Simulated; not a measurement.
# Single-point calculation, with input and output: HfGeTe (part 1 of 2)

The run: single-point calculation of HfGeTe (P4/nmm, 6 atoms in the cell). Method and program: DFT PBE, spin-orbit coupling, plane waves, PAW.

It belongs to a series of runs on one base structure; here: spin-orbit coupling: topological invariants. Figures and captions count atoms from 1; the log counts them from 0 in places.

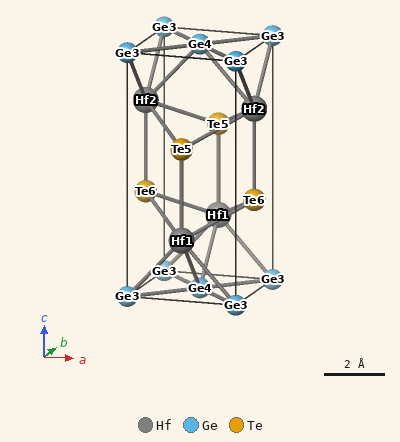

Figure 1. The structure (ball-and-stick view of the cell of the calculation, seen slightly off an axis; atoms are numbered from 1 in the order of the input).

Input
```yaml
crystal:
  lattice:
    - [3.8725893083, 0.0, 0.0]
    - [0.0, 3.8725893083, 0.0]
    - [0.0, 0.0, 8.4886471846]
  atoms:
    - { symbol: Hf, position: [0.5, 0.0, 0.2470460484] }
    - { symbol: Hf, position: [0.0, 0.5, 0.7529539516] }
    - { symbol: Ge, position: [0.0, 0.0, 0.0] }
    - { symbol: Ge, position: [0.5, 0.5, 0.0] }
    - { symbol: Te, position: [0.5, 0.0, 0.6208566969] }
    - { symbol: Te, position: [0.0, 0.5, 0.3791433031] }
basis:
  ecutwfc: 420
  ecutrho_ratio: 4
kpoints:
  mp_grid: { grid: [6, 6, 2] }
hamiltonian:
  xc: pbe
scf:
  occupations: { method: gaussian, width: 0.05 }
output:
  forces: true
  stress: true
  eigenvalues: true
  populations: true
  topological_invariants: true
magnetization:
  noncollinear: true
  spin_orbit: true
```

Run on 8 threads of Intel Xeon @ 2.50GHz (Skylake/Cascade Lake), 32 GiB of memory available, shared host.

Launched with:
```bash
dft run input.yaml --threads 8 --pin off --max-ram 15360MiB --backend cpu --events-out ev --progress --plain --runs-dir out
```

The program's output
```
band count auto-derived: 168 (N_el = 112.0; filled up to band 112; 136 without output.topological_invariants, output.pair_interaction, output.eigenstates.de_dk, output.active_space.bands or, under a hybrid functional, output.transmission)
Engine: dft, x86_64-unknown-linux-gnu
Pseudopotentials: kind: paw_fr
Pseudopotential: Hf, paw_fr, valence charge 26, recommended cutoff 420 eV (normal), Hf.paw#standard-fr
Pseudopotential: Ge, paw_fr, valence charge 14, recommended cutoff 420 eV (normal), Ge.paw#standard-fr
Pseudopotential: Te, paw_fr, valence charge 16, recommended cutoff 420 eV (normal), Te.paw#standard-fr
Functional definition: PBE
  parameter kappa = 0.804
  parameter beta = 0.06672455060314922
  exchange = pbe_x(kappa = kappa, mu = beta*pi^2/3)
  correlation = pbe_c(beta = beta)
non-collinear run that drives no moment, with spin-orbit: no starting moment large enough to seed its density (crystal.atoms[].spin), no starting occupations that ask for one, no magnetisation constraint and no magnetic field, so the semilocal B_xc is pinned to zero
Crystal: 6 atoms, lattice volume = 127.304 Å³
Basis set: ecut = 420 eV, 2525 PW (Γ), exchange–correlation on 54×54×120 points (8 copies of the dense FFT grid, shifted against one another)
Bands: 168, of which v1, the nominal top of the filled ones, is band 112 counted from 1 (111 counted from 0)
Symmetry: 16 space group operations + 16 with time reversal
Magnetic group: BNS 129.412 (UNI 1072), of the structure as read, at distance tolerance 5.0e-5 Å
k-points: 20 of 72
Projection manifold: j_resolved (fully-relativistic pseudo-atomic orbitals)
Non-local potential: Hf, projectors of the file, l = 0: 3, l = 1: 4, l = 2: 4, l = 3: 6
Non-local potential: Ge, projectors of the file, l = 0: 2, l = 1: 4, l = 2: 6, l = 3: 2
Non-local potential: Te, projectors of the file, l = 0: 2, l = 1: 4, l = 2: 4, l = 3: 4
PAW form: soft (Blöchl's): semilocal exchange-correlation on the pseudo side does not see the compensation charge
PAW one-centre angular grid: Hf, 590 points (default); XC on 64 Gauss nodes
PAW one-centre angular grid: Ge, 590 points (default); XC on 64 Gauss nodes
PAW one-centre angular grid: Te, 590 points (default); XC on 64 Gauss nodes
Initial density: superposition of atomic densities (chi_scale 0.1, normalization cell, long waves kept (reshape's long-wave potential 0.06 eV rms))
Initial wavefunctions: pseudopotential atomic-orbital guess
Functional: x = pbe(κ = 0.804, μ = 0.2195149727645171), c = pbe(β = 0.06672455060314922)
SCF iter   1: F=—  HF=-54044.503575 eV  |F-HF|=—  |Δ(HF+E_count)|=         —  Δρ=7.99e-2  dr2=2.64e1  dr2_m=0.00e0 (ungated)  ethr=3.10e-3  |M|=0.00e0 ∫|m|=0.00e0 μB  |m|>n=0.0e0 m-floor=0.0e0 τ_xc=0.0e0  β_m=0.30  ⟨swp⟩=5.3  Hψ=9263  notcnv=0  defer=614
preconditioner: auto → Kerker (q_TF=auto, 2.671 Å⁻¹)  [metal: Δε(μ)=0.013 eV  Ē_g=20.387 eV  σ=0.050 eV  W_gap=0.15  n_scr=38 (ndim 8)  ℏωp=28.7 eV  f_vac=0.000  D(μ)=3.21/eV (n_scr^D=16)]
spin=Noncollinear: Kerker preconditioning applied to the charge; magnetization (m_x, m_y, m_z) channels mix plain (no charge-response kernel on spin).
SCF iter   2: F=—  HF=-54041.560924 eV  |F-HF|=—  |Δ(HF+E_count)|=    2.94e0  Δρ=4.88e-2  dr2=1.14e1  dr2_m=0.00e0 (ungated)  ethr=3.10e-3  |M|=0.00e0 ∫|m|=0.00e0 μB  |m|>n=0.0e0 m-floor=0.0e0 τ_xc=0.0e0  β_m=0.48  ⟨swp⟩=3.0  Hψ=2586  notcnv=0  defer=990
preconditioner: auto → Resta (q_TF=auto, 2.671 Å⁻¹)  ε∞=3.0  [insulator: Δε(μ)=0.078 eV  Ē_g=20.095 eV  σ=0.050 eV  W_gap=0.58  n_scr=38 (ndim 8)  ℏωp=28.7 eV  f_vac=0.000  D(μ)=3.98/eV (n_scr^D=30)  ε∞_Penn≈3.0]
spin=Noncollinear: Resta preconditioning applied to the charge; magnetization (m_x, m_y, m_z) channels mix plain (no charge-response kernel on spin).
SCF iter   3: F=—  HF=-54039.502848 eV  |F-HF|=—  |Δ(HF+E_count)|=    2.06e0  Δρ=1.54e-2  dr2=5.17e-1  dr2_m=0.00e0 (ungated)  ethr=3.10e-3  |M|=0.00e0 ∫|m|=0.00e0 μB  |m|>n=0.0e0 m-floor=0.0e0 τ_xc=0.0e0  β_m=0.46  ⟨swp⟩=4.0  Hψ=2477  notcnv=0  defer=994
SCF iter   4: F=—  HF=-54039.398201 eV  |F-HF|=—  |Δ(HF+E_count)|=   1.05e-1  Δρ=7.61e-3  dr2=7.35e-2  dr2_m=0.00e0 (ungated)  ethr=4.61e-4  |M|=0.00e0 ∫|m|=0.00e0 μB  |m|>n=0.0e0 m-floor=0.0e0 τ_xc=0.0e0  β_m=0.71  ⟨swp⟩=2.0  Hψ=3115  notcnv=0  defer=1012
SCF iter   5: F=—  HF=-54039.416593 eV  |F-HF|=—  |Δ(HF+E_count)|=   1.84e-2  Δρ=3.23e-3  dr2=2.68e-2  dr2_m=0.00e0 (ungated)  ethr=6.56e-5  |M|=0.00e0 ∫|m|=0.00e0 μB  |m|>n=0.0e0 m-floor=0.0e0 τ_xc=0.0e0  β_m=0.71  ⟨swp⟩=2.1  Hψ=2352  notcnv=0  defer=1012
SCF iter   6: F=—  HF=-54039.410607 eV  |F-HF|=—  |Δ(HF+E_count)|=   5.99e-3  Δρ=7.67e-4  dr2=9.80e-4  dr2_m=0.00e0 (ungated)  ethr=2.39e-5  |M|=0.00e0 ∫|m|=0.00e0 μB  |m|>n=0.0e0 m-floor=0.0e0 τ_xc=0.0e0  β_m=0.67  ⟨swp⟩=2.0  Hψ=2228  notcnv=0  defer=1012
SCF iter   7: F=—  HF=-54039.410187 eV  |F-HF|=—  |Δ(HF+E_count)|=   4.20e-4  Δρ=2.79e-4  dr2=1.30e-4  dr2_m=0.00e0 (ungated)  ethr=8.75e-7  |M|=0.00e0 ∫|m|=0.00e0 μB  |m|>n=0.0e0 m-floor=0.0e0 τ_xc=0.0e0  β_m=0.80  ⟨swp⟩=2.0  Hψ=1935  notcnv=0  defer=1012
SCF iter   8: F=—  HF=-54039.410249 eV  |F-HF|=—  |Δ(HF+E_count)|=   6.23e-5  Δρ=1.20e-4  dr2=1.84e-5  dr2_m=0.00e0 (ungated)  ethr=1.16e-7  |M|=0.00e0 ∫|m|=0.00e0 μB  |m|>n=0.0e0 m-floor=0.0e0 τ_xc=0.0e0  β_m=0.74  ⟨swp⟩=2.0  Hψ=2296  notcnv=0  defer=1012
SCF iter   9: F=—  HF=-54039.410101 eV  |F-HF|=—  |Δ(HF+E_count)|=   1.48e-4  Δρ=3.55e-5  dr2=4.37e-6  dr2_m=0.00e0 (ungated)  ethr=1.65e-8  |M|=0.00e0 ∫|m|=0.00e0 μB  |m|>n=0.0e0 m-floor=0.0e0 τ_xc=0.0e0  β_m=0.76  ⟨swp⟩=2.0  Hψ=2621  notcnv=0  defer=1012
SCF iter  10: F=—  HF=-54039.410101 eV  |F-HF|=—  |Δ(HF+E_count)|=   2.23e-8  Δρ=1.13e-5  dr2=1.70e-7  dr2_m=0.00e0 (ungated)  ethr=3.90e-9  |M|=0.00e0 ∫|m|=0.00e0 μB  |m|>n=0.0e0 m-floor=0.0e0 τ_xc=0.0e0  β_m=0.85  ⟨swp⟩=2.0  Hψ=1396  notcnv=0  defer=1012
SCF iter  11: F=-54039.410101 eV  HF=-54039.410101 eV  |F-HF|=9.17e-10  |Δ(HF+E_count)|=   8.46e-8  Δρ=2.91e-6  dr2=7.57e-9  dr2_m=0.00e0 (ungated)  ethr=8.93e-11  |M|=0.00e0 ∫|m|=0.00e0 μB  |m|>n=0.0e0 m-floor=0.0e0 τ_xc=0.0e0  ⟨swp⟩=12.2  Hψ=9953  notcnv=0
Converged-ψ floor refinement (derivative, response, wavefunction or occupation consumer): ⟨swp⟩=6.5  Hψ=13229  notcnv=0
SCF 1 converged in 11 iterations: F = -54039.410101 eV  dr2 = 7.57e-9
  greatest PAW one-centre occupation: 0.998 electrons in one spin orbital (limit 2), on the Hf atom at site 1 (counted from 0), in its partial waves of l = 0
```

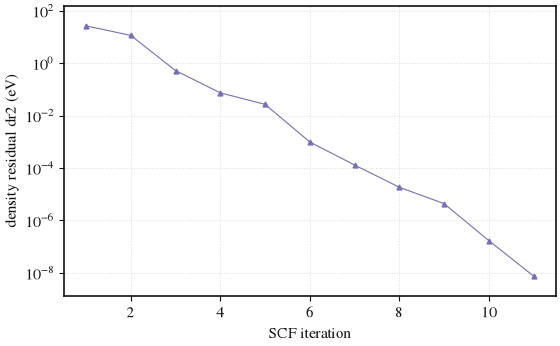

Figure 2. Convergence of the self-consistent field: density residual dr2 against the SCF iteration. The residual falls at every step.

```
NSCF: frozen V_eff on 6 k-points
SCF converged after 11 iterations
Magnetization: |M| = 0.0000 μB,  M = (+0.0000, +0.0000, +0.0000) μB
Absolute magnetization: 0.0000 μB (∫|m|)
  site 0: m = (+0.0000, +0.0000, +0.0000) μB, |m| = 0.0000 μB  (R = 1.18 Å)
  site 1: m = (+0.0000, +0.0000, +0.0000) μB, |m| = 0.0000 μB  (R = 1.18 Å)
  site 2: m = (+0.0000, +0.0000, +0.0000) μB, |m| = 0.0000 μB  (R = 1.13 Å)
  site 3: m = (+0.0000, +0.0000, +0.0000) μB, |m| = 0.0000 μB  (R = 1.13 Å)
  site 4: m = (+0.0000, +0.0000, +0.0000) μB, |m| = 0.0000 μB  (R = 1.22 Å)
  site 5: m = (+0.0000, +0.0000, +0.0000) μB, |m| = 0.0000 μB  (R = 1.22 Å)
Free energy (F): -54039.410101 eV
Harris-Foulkes:  -54039.410101 eV  (|F-HF|=9.17e-10)
Internal energy: -54039.408406 eV  (E = F + TS)
E sigma→0 (E₀):  -54039.409254 eV
Entropy (-TS):   -0.001694 eV (-0.282 meV/atom)
Fermi energy:    15.888729 eV
--- Per-component energies (eV) ---
  E_band       = -577.550500
  E_kinetic    = 1434.403269
  E_local      = -17344.531031  (includes V_loc(G=0)·N_el)
  E_nonlocal   = -2274.560013
  E_hartree    = 8507.196873
  E_xc         = -1001.834192
  E_vxc        = -873.893830  (∫ρ·V_xc dr)
  E_paw        = -27260.796332  (= ΣΔE_a)
  E_vpaw       = 1466.636275  (= ΣTr[D̂ρ^β])
  E_aug_tail   = 0.000249  (compensation charges beyond the density's cutoff)
  E_ewald      = -16099.287229
  E_smearing   = -0.001694  (= −TS)
  E_closure    = 0.000000  (closes the sum)
  Σ components = -54039.410101   (vs F -54039.410101, Δ=0.00e0)
--- Forces (eV/Å), atoms counted from 1 ---
  atom   1  Hf    -0.00000000     0.00000000     0.01415936
  atom   2  Hf    -0.00000000     0.00000000    -0.01415936
  atom   3  Ge     0.00000000     0.00000000    -0.00000000
  atom   4  Ge     0.00000000     0.00000000    -0.00000000
  atom   5  Te     0.00000000     0.00000000    -0.01309406
  atom   6  Te     0.00000000     0.00000000     0.01309406
  max |Σ_I F_I| component: 3.47e-18 eV/Å
--- Stress (GPa, compression-positive) ---
        1.617185       0.000000       0.000000
        0.000000       1.617185       0.000000
        0.000000       0.000000       2.202268
  P = ⅓ Tr σ = 1.8122 GPa (18.122 kbar)
--- Band table (eV; the first three rows and the last of 20) ---
  k-point 0: bands = ["-46.6465", "-46.6465", "-46.6465", "-46.6465", "-22.2530", "-22.2530", "-22.2476", "-22.2476", "-22.2412", "-22.2412", "-22.2357", "-22.2357", "-21.0112", "-21.0112", "-20.9950", "-20.9950", "-20.7954", "-20.7954", "-20.7893", "-20.7893", "-20.7838", "-20.7838", "-20.7721", "-20.7721", "-20.7649", "-20.7649", "-20.7473", "-20.7473", "-13.2715", "-13.2715", "-13.2709", "-13.2709", "-13.2599", "-13.2599", "-13.2465", "-13.2465", "-8.8088", "-8.8088", "-8.7528", "-8.7528",
      "-8.6955", "-8.6955", "-8.6909", "-8.6909", "-8.2298", "-8.2298", "-8.1971", "-8.1971", "-8.1227", "-8.1227", "-8.0959", "-8.0959", "-8.0939", "-8.0939", "-8.0771", "-8.0771", "2.1422", "2.1422", "2.3919", "2.3919", "2.3920", "2.3920", "2.4185", "2.4185", "2.4188", "2.4188", "2.4190", "2.4190", "2.4270", "2.4270", "4.0620", "4.0620", "4.1285", "4.1285", "4.1287", "4.1287", "4.1528", "4.1528", "4.1542", "4.1542",
      "4.1625", "4.1625", "4.1643", "4.1643", "4.1658", "4.1658", "4.3053", "4.3053", "4.5185", "4.5185", "10.8403", "10.8403", "11.1984", "11.1984", "11.4219", "11.4219", "12.3541", "12.3541", "12.7845", "12.7845", "13.3251", "13.3251", "13.4247", "13.4247", "13.8571", "13.8571", "14.3698", "14.3698", "15.1665", "15.1665", "15.6018", "15.6018", "15.8502", "15.8502", "16.0243", "16.0243", "17.2966", "17.2966", "17.3967", "17.3967",
      "17.4387", "17.4387", "17.7664", "17.7664", "19.0088", "19.0088", "20.1606", "20.1606", "20.4178", "20.4178", "20.5335", "20.5335", "20.7221", "20.7221", "21.0419", "21.0419", "21.3602", "21.3602", "21.3789", "21.3789", "22.8829", "22.8829", "23.1123", "23.1123", "23.9723", "23.9723", "24.1100", "24.1100", "24.1451", "24.1451", "24.1962", "24.1962", "24.7825", "24.7825", "26.0740", "26.0740", "26.7672", "26.7672", "27.0742", "27.0742",
      "27.8807", "27.8807", "28.9880", "28.9880", "29.6810", "29.6810", "30.2118", "30.2118"]
```

The PBE single point with spin-orbit coupling behind this (6 atoms in its input) took 8.4 min of wall time on 8 threads of Intel Xeon Platinum 8259CL (Skylake/Cascade Lake). The machine was shared with other jobs. The program was a development build.
